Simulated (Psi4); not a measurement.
Single-point calculation of SiH3Cl (part 1 of 2)

System: SiH3Cl, multiplicity 3, SMILES [SiH3]Cl.
Method: OMP2/aug-cc-pVDZ, UHF (Psi4 1.11).

The run did not end well. The geometry is that of the parent species in another charge or spin state. The geometry comes from this level: PBE0-D4/def2-TZVP.

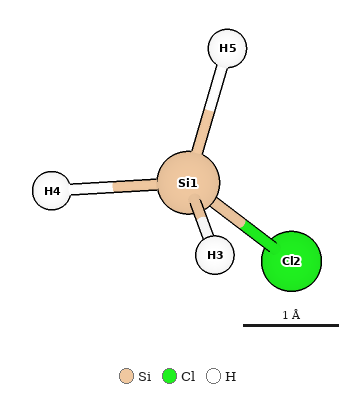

*The structure as given in the input (ball-and-stick view, seen at a tilt; atoms are numbered from 1 in the order of the input).*

Bond lengths as drawn: Cl–Si 2.05 Å and H–Si 1.48 Å.

## The input (job.inp)
```
memory 1600 mb

molecule {
  0 3
  Si    -0.112000     0.018600    -0.030900
  Cl     1.838300    -0.513500     0.329900
  H     -0.950900    -0.488300     1.079100
  H     -0.534700    -0.585700    -1.314900
  H     -0.190800     1.495400    -0.104700
  symmetry c1
  no_reorient
  no_com
}

set reference uhf
set puream true
set e_convergence 1e-09
set d_convergence 1e-08
set scf_type pk
set num_frozen_docc 10
set maxiter 100

energy('omp2/aug-cc-pVDZ')
print_variables()
```

Command:
```bash
psi4 job.inp job.out -n 1
```

## What the program printed
```
Psi4 1.11 release

   => Loading Basis Set <=

    Name: AUG-CC-PVDZ
    Role: ORBITAL
    Keyword: BASIS

         ---------------------------------------------------------
                                   SCF
                              UHF Reference
                        1 Threads,   1525 MiB Core
         ---------------------------------------------------------

  ==> Geometry <==

    Molecular point group: c1
    Full point group: C1

    Geometry (in Angstrom), charge = 0, multiplicity = 3:

       Center              X                  Y                   Z               Mass
    ------------   -----------------  -----------------  -----------------  -----------------
         SI          -0.112000000000     0.018600000000    -0.030900000000    27.976926534650
         CL           1.838300000000    -0.513500000000     0.329900000000    34.968852682000
         H           -0.950900000000    -0.488300000000     1.079100000000     1.007825032230
         H           -0.534700000000    -0.585700000000    -1.314900000000     1.007825032230
         H           -0.190800000000     1.495400000000    -0.104700000000     1.007825032230

  Running in c1 symmetry.

  Rotational constants: A =      2.82420  B =      0.12432  C =      0.12431 [cm^-1]
  Rotational constants: A =  84667.32642  B =   3726.98652  C =   3726.75242 [MHz]
  Nuclear repulsion =   86.337218216617615

  Charge       = 0
  Multiplicity = 3
  Electrons    = 34
  Nalpha       = 18
  Nbeta        = 16

  ==> Algorithm <==

  SCF Algorithm Type is PK.
  DIIS enabled.
  MOM disabled.
  Fractional occupation disabled.
  Guess Type is SAD.
  Energy threshold   = 1.00e-09
  Density threshold  = 1.00e-08
  Integral threshold = 1.00e-12

  ==> Primary Basis <==

  Basis Set: AUG-CC-PVDZ
    Blend: AUG-CC-PVDZ
    Number of shells: 37
    Number of basis functions: 81
    Number of Cartesian functions: 85
    Spherical Harmonics?: true
    Max angular momentum: 2

  ==> Integral Setup <==

  Using in-core PK algorithm.
   Calculation information:
      Number of atoms:                   5
      Number of AO shells:              37
      Number of primitives:            127
      Number of atomic orbitals:        85
      Number of basis functions:        81

      Integral cutoff                 1.00e-12
      Number of threads:                 1

  Performing in-core PK
  Using 11032362 doubles for integral storage.
  We computed 247409 shell quartets total.
  Whereas there are 247456 unique shell quartets.

  ==> DiskJK: Disk-Based J/K Matrices <==

    J tasked:                  Yes
    K tasked:                  Yes
    wK tasked:                  No
    Memory [MiB]:             1144
    Schwarz Cutoff:          1E-12

  Minimum eigenvalue in the overlap matrix is 4.1179398649E-04.
  Reciprocal condition number of the overlap matrix is 5.4572590525E-05.
    Using symmetric orthogonalization.

  ==> Pre-Iterations <==

  SCF Guess: Superposition of Atomic Densities via on-the-fly atomic UHF (no occupation information).

   -------------------------
    Irrep   Nso     Nmo
   -------------------------
     A         81      81
   -------------------------
    Total      81      81
   -------------------------

  ==> Iterations <==

                        Total Energy        Delta E     RMS |[F,P]|

   @UHF iter SAD:  -749.82538432007300   -7.49825e+02   0.00000e+00
   @UHF iter   1:  -749.90271392998682   -7.73296e-02   1.75560e-03 DIIS/ADIIS
   @UHF iter   2:  -749.92977561214400   -2.70617e-02   6.63120e-04 DIIS/ADIIS
   @UHF iter   3:  -749.93640116864970   -6.62556e-03   3.40292e-04 DIIS/ADIIS
   @UHF iter   4:  -749.93957895392225   -3.17779e-03   2.71487e-04 DIIS/ADIIS
   @UHF iter   5:  -749.94203286502272   -2.45391e-03   2.44516e-04 DIIS/ADIIS
   @UHF iter   6:  -749.94502303532443   -2.99017e-03   2.20836e-04 DIIS/ADIIS
   @UHF iter   7:  -749.94944316776071   -4.42013e-03   1.14118e-04 DIIS/ADIIS
   @UHF iter   8:  -749.94913706978923    3.06098e-04   1.58282e-04 DIIS/ADIIS
   @UHF iter   9:  -749.94987480494706   -7.37735e-04   5.04422e-05 DIIS
   @UHF iter  10:  -749.94995711154729   -8.23066e-05   1.92924e-05 DIIS
   @UHF iter  11:  -749.94997068345810   -1.35719e-05   1.91636e-05 DIIS
   @UHF iter  12:  -749.94998576816306   -1.50847e-05   9.31413e-06 DIIS
   @UHF iter  13:  -749.94999268993149   -6.92177e-06   3.48309e-06 DIIS
   @UHF iter  14:  -749.94999339844674   -7.08515e-07   2.89678e-06 DIIS
   @UHF iter  15:  -749.94999355249797   -1.54051e-07   7.97785e-07 DIIS
   @UHF iter  16:  -749.94999357339259   -2.08946e-08   6.23740e-07 DIIS
   @UHF iter  17:  -749.94999358367113   -1.02785e-08   2.14192e-07 DIIS
   @UHF iter  18:  -749.94999358583050   -2.15937e-09   1.01039e-07 DIIS
   @UHF iter  19:  -749.94999358654343   -7.12930e-10   6.31120e-08 DIIS
   @UHF iter  20:  -749.94999358686846   -3.25031e-10   4.27810e-08 DIIS
   @UHF iter  21:  -749.94999358705206   -1.83604e-10   2.54837e-08 DIIS
   @UHF iter  22:  -749.94999358712391   -7.18501e-11   1.25858e-08 DIIS
   @UHF iter  23:  -749.94999358713483   -1.09139e-11   7.14590e-09 DIIS
  Energy and wave function converged.

  ==> Post-Iterations <==

   @Spin Contamination Metric:   1.252910998E-02
   @S^2 Expected:                2.000000000E+00
   @S^2 Observed:                2.012529110E+00
   @S   Expected:                1.000000000E+00
   @S   Observed:                1.000000000E+00

    Orbital Energies [Eh]
    ---------------------

    Alpha Occupied:

       1A   -104.990077     2A    -68.810486     3A    -10.719236
       4A     -8.201540     5A     -8.180079     6A     -8.176353
       7A     -6.162172     8A     -4.272751     9A     -4.265437
      10A     -4.265221    11A     -1.278575    12A     -0.781470
      13A     -0.689431    14A     -0.624295    15A     -0.621171
      16A     -0.502520    17A     -0.485949    18A     -0.138141

    Alpha Virtual:

      19A      0.034547    20A      0.051777    21A      0.054275
      22A      0.074664    23A      0.087689    24A      0.089392
      25A      0.097380    26A      0.121245    27A      0.128883
      28A      0.148192    29A      0.163356    30A      0.170456
      31A      0.204726    32A      0.211866    33A      0.222778
      34A      0.258664    35A      0.315164    36A      0.315438
      37A      0.355490    38A      0.360864    39A      0.362408
      40A      0.397675    41A      0.432130    42A      0.436137
      43A      0.442205    44A      0.504473    45A      0.509514
      46A      0.519855    47A      0.525666    48A      0.540231
      49A      0.562198    50A      0.569353    51A      0.591345
      52A      0.667300    53A      0.675404    54A      0.694078
      55A      0.778476    56A      0.785317    57A      0.792692
      58A      0.922786    59A      0.960067    60A      0.973872
      61A      0.976005    62A      0.991882    63A      1.035430
      64A      1.195503    65A      1.295211    66A      1.299611
      67A      1.353133    68A      1.362454    69A      1.389309
      70A      1.413263    71A      1.425820    72A      1.633955
      73A      1.776795    74A      1.880971    75A      1.886467
      76A      1.985704    77A      2.093455    78A      2.097324
      79A      2.159912    80A      2.307231    81A      2.316482

    Beta Occupied:

       1A   -104.976263     2A    -68.807566     3A    -10.703592
       4A     -8.170070     5A     -8.168346     6A     -8.151114
       7A     -6.157675     8A     -4.263383     9A     -4.262805
      10A     -4.262486    11A     -1.150652    12A     -0.743366
      13A     -0.591354    14A     -0.585909    15A     -0.495799
      16A     -0.478243

    Beta Virtual:

      17A     -0.138508    18A      0.036547    19A      0.052140
      20A      0.058130    21A      0.058297    22A      0.091786
      23A      0.092362    24A      0.112104    25A      0.139707
      26A      0.141477    27A      0.153811    28A      0.162933
      29A      0.183118    30A      0.190264    31A      0.234247
      32A      0.241364    33A      0.246809    34A      0.280669
      35A      0.337627    36A      0.338878    37A      0.362059
      38A      0.365238    39A      0.378302    40A      0.422021
      41A      0.438805    42A      0.459946    43A      0.466276
      44A      0.530783    45A      0.532485    46A      0.537420
      47A      0.540047    48A      0.557387    49A      0.576937
      50A      0.582249    51A      0.607247    52A      0.692793
      53A      0.693694    54A      0.711902    55A      0.807160
      56A      0.808575    57A      0.820211    58A      0.946528
      59A      0.978524    60A      0.981487    61A      1.002600
      62A      1.016633    63A      1.050124    64A      1.203028
      65A      1.338090    66A      1.339046    67A      1.381706
      68A      1.382493    69A      1.437011    70A      1.441322
      71A      1.444794    72A      1.665615    73A      1.778994
      74A      1.888165    75A      1.890836    76A      1.992343
      77A      2.097475    78A      2.099621    79A      2.163565
      80A      2.313609    81A      2.318758

    Final Occupation by Irrep:
              A
    DOCC [    16 ]
    SOCC [     2 ]
    NA   [    18 ]
    NB   [    16 ]

  @UHF Final Energy:  -749.94999358713483

   => Energetics <=

    Nuclear Repulsion Energy =             86.3372182166176145
    One-Electron Energy =               -1207.4409006787900580
    Two-Electron Energy =                 371.1536888750375169
    Total Energy =                       -749.9499935871349408

  UHF NO Occupations:
  HONO-2 :   16  A 1.9963866
  HONO-1 :   17  A 1.0000000
  HONO-0 :   18  A 1.0000000
  LUNO+0 :   19  A 0.0036134
  LUNO+1 :   20  A 0.0014838
  LUNO+2 :   21  A 0.0006801
  LUNO+3 :   22  A 0.0002722

Computation Completed

Properties will be evaluated at   0.000000,   0.000000,   0.000000 [a0]

Properties computed using the SCF density matrix

 Multipole Moments:

 ------------------------------------------------------------------------------------
     Multipole            Electronic (a.u.)      Nuclear  (a.u.)        Total (a.u.)
 ------------------------------------------------------------------------------------

 L = 1.  Multiply by 2.5417464519 to convert [e a0] to [Debye]
 Dipole X            :        -52.0528787           52.9249927            0.8721140
 Dipole Y            :         14.9488312          -15.2079489           -0.2591177
 Dipole Z            :         -8.9376400            9.1372038            0.1995638
 Magnitude           :                                                    0.9314239

 ------------------------------------------------------------------------------------

	total time  =         12 seconds =       0.20 minutes
  Constructing Basis Sets for DFOCC...

   => Loading Basis Set <=

    Name: (AUG-CC-PVDZ AUX)
    Role: JKFIT
    Keyword: DF_BASIS_SCF

   => Loading Basis Set <=

    Name: (AUG-CC-PVDZ AUX)
    Role: RIFIT
    Keyword: DF_BASIS_CC
```

Time and hardware: a run of the Psi4 calculation behind this (5 atoms in its input) lasted 54 s of wall time on one thread of Intel Xeon 6975P-C (Granite Rapids). The host was shared with other jobs.
